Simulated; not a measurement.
```xyz
9
charge 0, multiplicity 1
Li   -1.2054   -0.1176    1.1370
C     0.7544    0.4080    1.0428
N     0.7556    0.0997   -0.4149
C    -0.4083   -0.2445   -0.8951
C    -1.5640   -0.6170   -1.0926
H     1.1603    1.4145    1.1839
H     1.4419   -0.2971    1.5270
H     1.5840   -0.1593   -0.9341
H    -2.5185   -0.4867   -1.5540
```

What structure does this define?

It has 9 atoms: 3 carbon, 4 hydrogen, 1 lithium and 1 nitrogen (C3H4LiN).

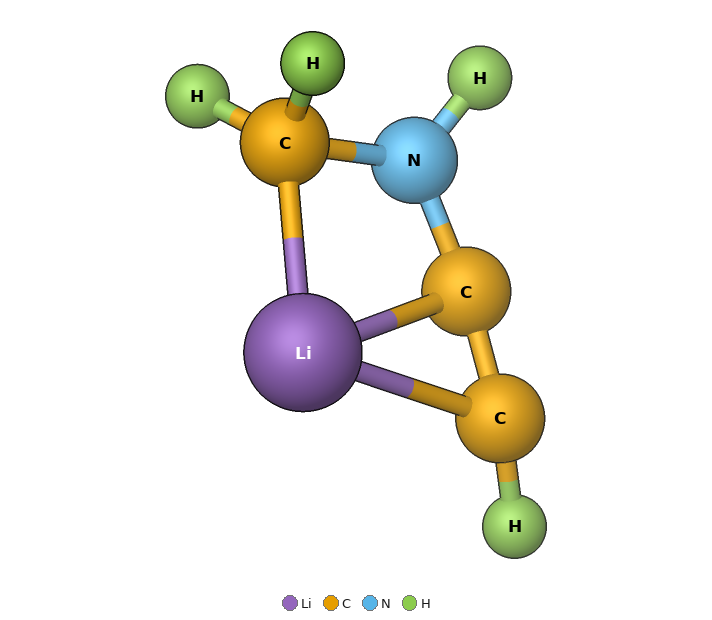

(Drawn from a calculation with the program.)

Timing: the CCSD(T)/def2-TZVPP run behind this (9 atoms in its input) took 75 s on 2 threads of Arm Neoverse V2. The host was shared, so the time is rough. The program was a development build.
